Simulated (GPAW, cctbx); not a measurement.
# ZrN: does the functional change the density? PBE, LDA, RPBE and r²SCAN

ZrN, cubic, space group Fm3̄m (No. 225); a = 4.585 Å. The same cell was run with PBE, LDA, RPBE and r²SCAN in GPAW, and the bars show how far three structure factors of the conventional cell lie from those by PBE. The cell and the atoms were relaxed with PBE first. Core electrons are frozen as in free atoms, for r²SCAN as in those by PBE.

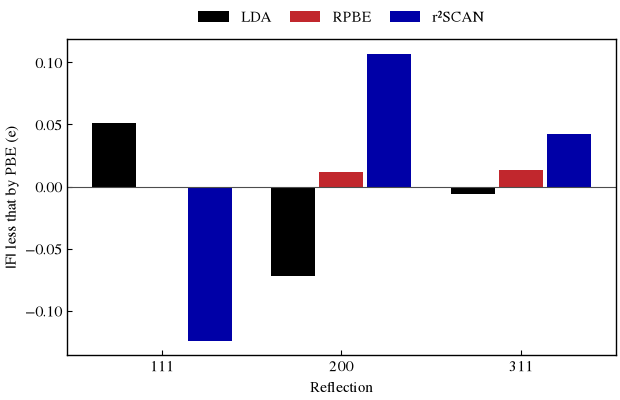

| functional | F(111) (e) | F(200) (e) | F(311) (e) |
| --- | --- | --- | --- |
| PBE | 107.185 | 139.959 | 89.073 |
| LDA | 107.236 | 139.887 | 89.067 |
| RPBE | 107.185 | 139.971 | 89.086 |
| r²SCAN | 107.061 | 140.066 | 89.115 |

The largest difference is −0.124 e, by r²SCAN on 111. For comparison, bonding itself changes |F| of 111 by −1.392 e with PBE, so the choice of functional is a small correction to it.

Values given without a source come from calculations.

Measured cost of the runs behind these results (ZrN), on shared hosts:

| program | run | level | atoms | k-mesh | cutoff | hardware | runs | wall time |
| --- | --- | --- | --- | --- | --- | --- | --- | --- |
| GPAW | SCF and density | PBE | 2 | 7×7×7 | 550 eV | 4 MPI ranks of Arm Neoverse N1 | 1 | 10 s |
| cctbx | structure factors | – | – | – | – | 1 thread of Arm Neoverse N1 | 4 | 0.48 to 0.55 s each |
| GPAW | SCF and density | LDA | 2 | 7×7×7 | 550 eV | 4 MPI ranks of Arm Neoverse N1 | 1 | 8.6 s |
| GPAW | SCF and density | RPBE | 2 | 7×7×7 | 550 eV | 4 MPI ranks of Arm Neoverse N1 | 1 | 9.3 s |
| GPAW | SCF and density | r2SCAN | 2 | 7×7×7 | 550 eV | 4 MPI ranks of Arm Neoverse N1 | 1 | 16 s |

Each time is that of one step. Some steps read the files of earlier runs, which need not all be listed here.
